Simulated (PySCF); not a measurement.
The calculation's input:

```
{"job": {"kind": "nmr", "xc": "PBE0", "basis": "pcSseg-1"}, "charge": 0, "multiplicity": 1}
C     -1.119808    -1.577341     0.746513
C     -1.217651    -0.213749     0.164779
N     -2.202848     0.572354     0.567129
C     -2.274060     1.771910     0.000378
N     -1.465897     2.233243    -0.927831
N     -0.475329     1.479131    -1.321092
C     -0.314188     0.275553    -0.805068
C      0.878353    -0.506007    -1.273870
O      1.740655    -0.820933    -0.221462
Si     2.550813     0.197702     0.755174
H     -1.302631    -2.321280    -0.028830
H     -0.118991    -1.745688     1.138136
H     -1.858565    -1.690689     1.534754
H     -3.072504     2.424787     0.325452
H      1.397147     0.087883    -2.034080
H      0.551200    -1.453195    -1.720048
H      1.633383     1.044920     1.524847
H      3.454115     1.059016    -0.005638
H      3.207002    -0.808366     1.573296
```

Launched as:

```sh
OMP_NUM_THREADS=1 python probes_run.py task.json out
```

Geometry: GFN2-xTB.

These are results of PBE0/pcSseg-1, SCF density, gas phase, non-relativistic (PySCF), not measurements.

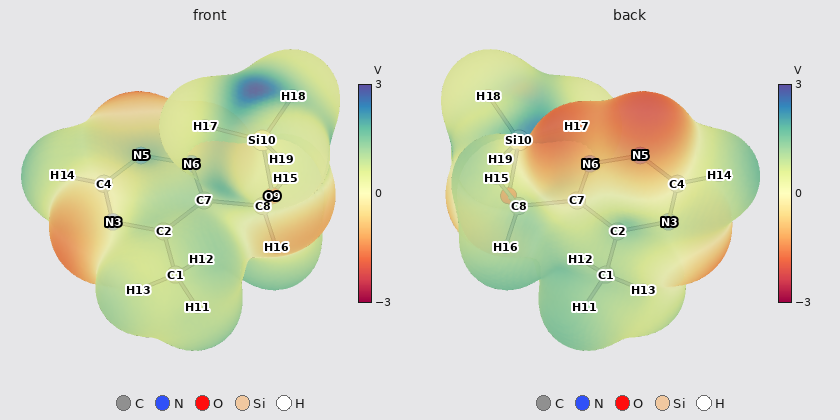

C$_{5}$H$_{9}$N$_{3}$OSi (SMILES Cc1ncnnc1CO[SiH3]). The molecular electrostatic potential painted on the density surface at 0.004 e/bohr³, seen from the front and from behind; red is negative and blue positive.

Where is the surface potential most negative and most positive?

The most negative region (about −2.1 V) lies over N5, the most positive (about +2.6 V) over Si10. N5 is a likely acceptor of a hydrogen bond.

Time and hardware: the PBE0/pcSseg-1 NMR shielding run behind this (19 atoms in its input) took 1.8 min on one thread of Arm Neoverse N1, with a peak memory of 1 GiB. The host was shared with other jobs.
